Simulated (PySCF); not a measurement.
**Frequency calculation, with input and output: TaH2**

System: TaH2, multiplicity 2.
Method: UKS-based PBE0, Ta def2-TZVP with ECP60, H def2-TZVP; non-relativistic Hamiltonian with a scalar-relativistic core potential; density fitting (PySCF 2.14.0).

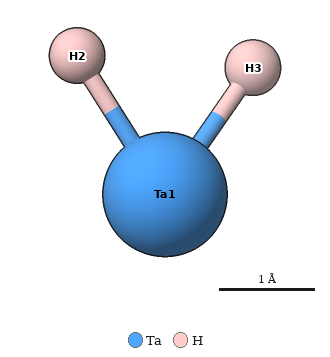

Figure 1. The structure (ball-and-stick view, seen at a tilt; atoms are numbered from 1 in the order of the input). Sticks mark near contacts. Bond lengths as drawn: H–Ta 1.73 Å.

### Input
```python
from pyscf import gto, scf, dft
mol = gto.M(atom='''
Ta    -0.000000     0.000000    -0.016492
H      0.964397     0.000000     1.421809
H     -0.964397     0.000000     1.421809''',
    basis={'Ta': 'def2-TZVP', 'H': 'def2-TZVP'},
    ecp={'Ta': 'def2-TZVP'},
    charge=0, spin=1)
mf = dft.UKS(mol, xc='PBE0')
mf.grids.atom_grid = (75, 302)
aux = {'Ta': 'def2-universal-JKFIT', 'H': 'def2-universal-JKFIT'}
mf = mf.density_fit(auxbasis=aux)
mf.conv_tol = 1e-09
mf.diis_space = 10
mf.max_cycle = 60
mf.verbose = 4
mf.kernel()
```

The script is an equivalent of the set-up of the self-consistent field. The run itself was carried out by a driver, which started from the orbitals of the step before it where there was one and computed the further properties.

Machine: 2 threads of Arm Neoverse V2, 24 GiB of memory available, shared host.

Run as:
```bash
OMP_NUM_THREADS=2 python axn.py task.json out
```

### Output
```
init E= -58.0084849370974
  alpha nocc = 8  HOMO = -0.192470669483265  LUMO = -0.0699977841146639
  beta  nocc = 7  HOMO = -0.186147753618966  LUMO = -0.0702547889431459
  HOMO = -0.186147753619  LUMO = -0.0702547889431  gap/eV = 3.15361
cycle= 1 E= -58.008484937097  delta_E= 3.98e-13  |g|= 3.09e-06  |ddm|= 7.05e-06
  alpha nocc = 8  HOMO = -0.192472206742086  LUMO = -0.0699989470626266
  beta  nocc = 7  HOMO = -0.186148895693964  LUMO = -0.070256205434589
  HOMO = -0.186148895694  LUMO = -0.0702562054346  gap/eV = 3.15360
Extra cycle  E= -58.0084849370905  delta_E= 6.47e-12  |g|= 4.59e-06  |ddm|= 8.76e-06
converged SCF energy = -58.0084849370905  <S^2> = 1.6403382  2S+1 = 2.7497914
```

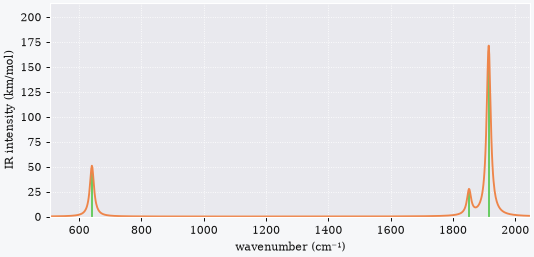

Figure 2. Harmonic infrared spectrum, unscaled: sticks (degenerate modes added up, dark ones marked on the axis) with a Lorentzian envelope of 16 cm⁻¹ full width, scaled to the tallest stick. 3 modes from 641 to 1915 cm⁻¹, none imaginary. The strongest line is at 1915 cm⁻¹ (171 km/mol). All modes, in cm⁻¹ (km/mol): 641 (51), 1852 (25), 1915 (171).

### Results in brief

```csv
quantity,value
outcome,converged
total energy,−58.008485 hartree
⟨S²⟩,1.640
zero-point energy,0.010040 hartree
dipole moment,3.24 D
"wavenumbers, lowest and highest",641 and 1915 cm⁻¹
wall time,12 s (CPU time 20 s)
peak memory,0.58 GiB
```

### Notes

Checks after the run noted: spin contamination. ⟨S²⟩ is 1.64 against 0.75 for a pure state: the solution is spin-contaminated.
